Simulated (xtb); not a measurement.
# C₂H₅ClOSi₂ (charge +1): energy and gradient calculation

C₂H₅ClOSi₂, charge +1, multiplicity 2, computed with GFN1-xTB (xtb 6.7.1).

The geometry is that of the parent species in another charge or spin state. The geometry comes from this level: GFN2-xTB.

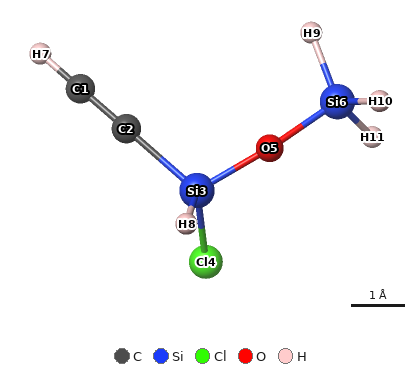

The input geometry (ball-and-stick view, seen at a tilt; atoms are numbered from 1 in the order of the input). Bond lengths as drawn: Cl–Si 2.01 Å, C–C 1.20 Å, C–H 1.05 Å, C–Si 1.85 Å, H–Si 1.45 to 1.46 Å and O–Si 1.61 to 1.63 Å.

### Input file (start.xyz)
```
11
C2H5ClOSi2
C     -0.047490    -0.535750     2.926000
C     -0.020260    -0.828150     1.760340
Si     0.006910    -1.285190    -0.033500
Cl    -1.814460    -1.977400    -0.538000
O      0.334500     0.029630    -0.909350
Si     0.163460     1.505990    -1.569460
H     -0.068630    -0.274870     3.945030
H      1.050200    -2.240180    -0.366930
H      0.221820     2.467960    -0.471240
H      1.298050     1.598870    -2.482730
H     -1.124090     1.539110    -2.260180
```

Launched with:
```bash
xtb --json --gfn 1 -c 1 -u 1 --grad -- start.xyz | tee start.out
```

### What the program printed
```
* xtb version 6.7.1
   ID    Z sym.   atoms
    1    6 C      1, 2
    2   14 Si     3, 6
    3   17 Cl     4
    4    8 O      5
    5    1 H      7-11

           -------------------------------------------------
          |                Calculation Setup                |
           -------------------------------------------------

          program call               : xtb --json --gfn 1 -c 1 -u 1 --grad -- start.xyz
          coordinate file            : start.xyz
          omp threads                :                     1

           -------------------------------------------------
          |                 G F N 1 - x T B                 |
           -------------------------------------------------

      * Hamiltonian:
        H0-scaling (s, p, d)           1.850000    2.250000    2.000000
        zeta-weighting                 0.000000
      * Dispersion:
        s8                             2.400000
        a1                             0.630000
        a2                             5.000000
        s9                             0.000000
      * Repulsion:
        kExp                           1.500000
        rExp                           1.000000
      * Coulomb:
        alpha                          2.000000
        third order                    atomic
        anisotropic                    false
      * Halogen bond correction:
        rad-scale                      1.300000
        damping                        0.440000

          ...................................................
          :                      SETUP                      :
          :.................................................:
          :  # basis functions                  52          :
          :  # atomic orbitals                  49          :
          :  # shells                           25          :
          :  # electrons                        33          :
          :  # halogen bonds                     1          :
          :  max. iterations                   250          :
          :  Hamiltonian                  GFN1-xTB          :
          :  restarted?                      false          :
          :  GBSA solvation                  false          :
          :  PC potential                    false          :
          :  electronic temp.          300.0000000     K    :
          :  accuracy                    1.0000000          :
          :  -> integral cutoff          0.2500000E+02      :
          :  -> integral neglect         0.1000000E-07      :
          :  -> SCF convergence          0.1000000E-05 Eh   :
          :  -> wf. convergence          0.2000000E-04 e    :
          :  Broyden damping             0.4000000          :
          :  net charge                          1          :
          :  unpaired electrons                  1          :
          ...................................................

 iter      E             dE          RMSdq      gap      omega  full diag
   1    -19.3558340 -0.193558E+02  0.825E+00    5.45       0.0  T
   2    -19.3902474 -0.344134E-01  0.512E+00    5.21       1.0  T
   3    -19.3344003  0.558471E-01  0.249E+00    5.05       1.0  T
   4    -19.4180086 -0.836083E-01  0.192E+00    4.63       1.0  T
   5    -19.4417165 -0.237079E-01  0.112E+00    5.38       1.0  T
   6    -19.4085581  0.331584E-01  0.114E+00    5.47       1.0  T
   7    -19.4318763 -0.233181E-01  0.858E-01    5.73       1.0  T
   8    -19.4527622 -0.208860E-01  0.450E-01    5.75       1.0  T
   9    -19.4521722  0.590067E-03  0.356E-01    5.72       1.0  T
  10    -19.4548287 -0.265654E-02  0.184E-01    5.73       1.0  T
  11    -19.4555969 -0.768186E-03  0.135E-01    5.74       1.0  T
  12    -19.4531669  0.243000E-02  0.295E-01    5.71       1.0  T
  13    -19.4560920 -0.292512E-02  0.394E-02    5.73       1.0  T
  14    -19.4560211  0.708814E-04  0.549E-02    5.74       1.0  T
  15    -19.4560909 -0.698346E-04  0.328E-02    5.73       1.0  T
  16    -19.4561229 -0.319418E-04  0.105E-02    5.73       2.9  T
  17    -19.4561254 -0.250717E-05  0.657E-03    5.73       4.6  T
  18    -19.4561268 -0.145036E-05  0.265E-04    5.73     113.6  T
  19    -19.4561268 -0.193736E-08  0.113E-04    5.73     265.9  T
  20    -19.4561268 -0.215792E-09  0.447E-05    5.73     674.9  T

   *** convergence criteria satisfied after 20 iterations ***

         #    Occupation            Energy/Eh            Energy/eV
      -------------------------------------------------------------
         1        2.0000           -1.0861330             -29.5552
       ...           ...                  ...                  ...
        11        2.0000           -0.6393680             -17.3981
        12        2.0000           -0.6329130             -17.2224
        13        2.0000           -0.6259299             -17.0324
        14        1.9925           -0.6211496             -16.9023
        15        1.9069           -0.6186668             -16.8348
        16        1.7888           -0.6177561             -16.8100
        17        1.3119           -0.6157527             -16.7555 (HOMO)
        18                         -0.4050574             -11.0222 (LUMO)
        19                         -0.3962356             -10.7821
        20                         -0.3551563              -9.6643
        21                         -0.3278718              -8.9218
        22                         -0.3262737              -8.8784
       ...                                ...                  ...
        49                          1.3775875              37.4861
      -------------------------------------------------------------
                  HL-Gap            0.2106952 Eh            5.7333 eV
             Fermi-level           -0.5634547 Eh          -15.3324 eV

 SCC (total)                   0 d,  0 h,  0 min,  0.011 sec
 SCC setup                      ...        0 min,  0.000 sec (  0.601%)
 Dispersion                     ...        0 min,  0.000 sec (  0.256%)
 classical contributions        ...        0 min,  0.000 sec (  0.148%)
 integral evaluation            ...        0 min,  0.002 sec ( 19.628%)
 iterations                     ...        0 min,  0.005 sec ( 44.733%)
 molecular gradient             ...        0 min,  0.004 sec ( 33.633%)
 printout                       ...        0 min,  0.000 sec (  0.927%)

         :::::::::::::::::::::::::::::::::::::::::::::::::::::
         ::                     SUMMARY                     ::
         :::::::::::::::::::::::::::::::::::::::::::::::::::::
         :: total energy             -19.229455895838 Eh    ::
         :: gradient norm              0.051444819125 Eh/a0 ::
         :: HOMO-LUMO gap              5.733309457526 eV    ::
         ::.................................................::
         :: SCC energy               -19.456126845944 Eh    ::
         :: -> electrostatic           0.094193856438 Eh    ::
         :: repulsion energy           0.231507468718 Eh    ::
         :: dispersion energy         -0.004836518612 Eh    ::
         :: halogen bond corr.         0.000000000000 Eh    ::
         :: add. restraining           0.000000000000 Eh    ::
         :: total charge               1.000000000001 e     ::
         :::::::::::::::::::::::::::::::::::::::::::::::::::::

           -------------------------------------------------
          |                Property Printout                |
           -------------------------------------------------

    * Orbital Energies and Occupations

         #    Occupation            Energy/Eh            Energy/eV
      -------------------------------------------------------------
         1        2.0000           -1.0861330             -29.5552
       ...           ...                  ...                  ...
         5        2.0000           -0.7606110             -20.6973
         6        2.0000           -0.7429196             -20.2159
         7        2.0000           -0.7381999             -20.0874
         8        2.0000           -0.7216827             -19.6380
         9        2.0000           -0.6968648             -18.9627
        10        2.0000           -0.6462864             -17.5863
        11        2.0000           -0.6393680             -17.3981
        12        2.0000           -0.6329130             -17.2224
        13        2.0000           -0.6259299             -17.0324
        14        1.9925           -0.6211496             -16.9023
        15        1.9069           -0.6186668             -16.8348
        16        1.7888           -0.6177561             -16.8100
        17        1.3119           -0.6157527             -16.7555 (HOMO)
        18                         -0.4050574             -11.0222 (LUMO)
        19                         -0.3962356             -10.7821
        20                         -0.3551563              -9.6643
        21                         -0.3278718              -8.9218
        22                         -0.3262737              -8.8784
        23                         -0.2896404              -7.8815
        24                         -0.2818779              -7.6703
        25                         -0.2570326              -6.9942
        26                         -0.2373257              -6.4580
        27                         -0.2198717              -5.9830
        28                         -0.2177803              -5.9261
       ...                                ...                  ...
        49                          1.3775875              37.4861
      -------------------------------------------------------------
                  HL-Gap            0.2106952 Eh            5.7333 eV
             Fermi-level           -0.5634547 Eh          -15.3324 eV

  Mulliken/CM5 charges         n(s)   n(p)   n(d)
     1C     0.04589 -0.00464   1.133  2.821  0.000
     2C    -0.03326  0.00194   1.153  2.880  0.000
     3Si    0.49324  0.32098   1.110  1.381  1.016
     4Cl    0.10605  0.15393   1.888  5.016 -0.010
     5O    -0.35575 -0.37779   1.638  4.718  0.000
     6Si    0.51013  0.25795   1.250  1.516  0.724
     7H     0.10855  0.16384   0.891  0.000  0.000
     8H     0.05697  0.14930   0.943  0.000  0.000
     9H     0.01331  0.10188   0.987  0.000  0.000
    10H     0.04416  0.13353   0.956  0.000  0.000
    11H     0.01071  0.09909   0.989  0.000  0.000

Wiberg/Mayer (AO) data.
largest (>0.10) Wiberg bond orders for each atom

 ---------------------------------------------------------------------------
     #   Z sym  total        # sym  WBO       # sym  WBO       # sym  WBO
 ---------------------------------------------------------------------------
     1   6 C    3.857 --     2 C    2.730     7 H    0.963     3 Si   0.130
     2   6 C    3.816 --     1 C    2.730     3 Si   0.967
     3  14 Si   4.668 --     4 Cl   1.434     5 O    1.200     2 C    0.967
                             8 H    0.789     1 C    0.130     6 Si   0.102
     4  17 Cl   1.602 --     3 Si   1.434
     5   8 O    2.566 --     6 Si   1.295     3 Si   1.200
     6  14 Si   3.925 --     5 O    1.295    11 H    0.835     9 H    0.831
                            10 H    0.787     3 Si   0.102
     7   1 H    0.977 --     1 C    0.963
     8   1 H    0.911 --     3 Si   0.789
     9   1 H    0.898 --     6 Si   0.831
    10   1 H    0.901 --     6 Si   0.787
    11   1 H    0.900 --     6 Si   0.835
 ---------------------------------------------------------------------------

Topologies differ in total number of bonds
Writing topology from bond orders to xtbtopo.mol

 dipole moment from electron density (au)
     X       Y       Z
   0.0910  -0.0395  -0.3389  total (Debye):    0.897

           -------------------------------------------------
          | TOTAL ENERGY              -19.229455895838 Eh   |
          | GRADIENT NORM               0.051444819125 Eh/α |
          | HOMO-LUMO GAP               5.733309457526 eV   |
           -------------------------------------------------

------------------------------------------------------------------------
------------------------------------------------------------------------
 total:
 *  cpu-time:     0 d,  0 h,  0 min,  0.016 sec
 * ratio c/w:     1.000 speedup
 SCF:
 *  cpu-time:     0 d,  0 h,  0 min,  0.011 sec
 * ratio c/w:     1.000 speedup
```

### Standard error
```
normal termination of xtb
```

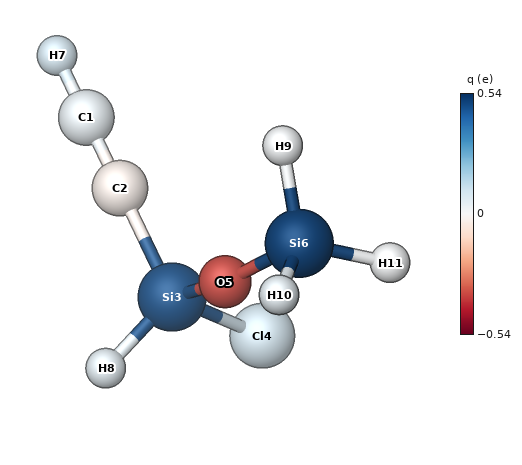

Mulliken charges, as the colour of each atom (ball-and-stick view, seen at a tilt; atoms are numbered from 1 in the order of the input). By element: C −0.03 to +0.05, Si +0.49 to +0.51, Cl +0.11, O −0.36 and H +0.01 to +0.11 e.

### Summary

| quantity | value |
| --- | --- |
| outcome | converged |
| electrons treated | 33 |
| total energy | −19.229456 hartree |
| dispersion energy | −0.004837 hartree |
| basis functions | 52 |
| largest force | 1.663 eV/Å |
| hardware | 1 thread of AMD EPYC (Zen 5), 64 GiB of memory available, shared host |
| peak memory | 0.073 GiB |
